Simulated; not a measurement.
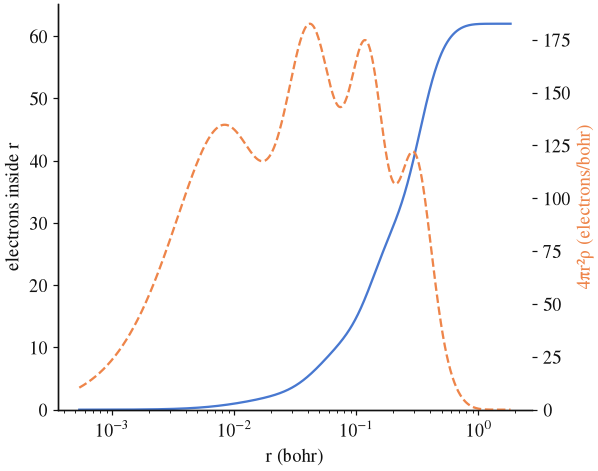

Np³¹⁺ (Z = 93, 62 electrons) in the configuration [Kr] 4d10 4f14 5s2. Theory: scalar-relativistic Kohn-Sham, BLYP, spin-polarised, spherical densities, point nucleus (computed with the in-house radial solver).

The plot shows the number of electrons inside radius r (solid) and the radial density 4πr²ρ (dashed).

What does the plot show?

The count levels off at 62 electrons. Half of them lie within 0.215 bohr, 90 % within 0.467 bohr and 99 % within 0.737 bohr. The radial density has minima at 0.0171, 0.0743 and 0.210 bohr, where the count stands at 1.8, 10.9 and 30.5; these part the shells that the density resolves.

Cost: the run behind this needed 0.25 s of wall time on one thread (processor not recorded).
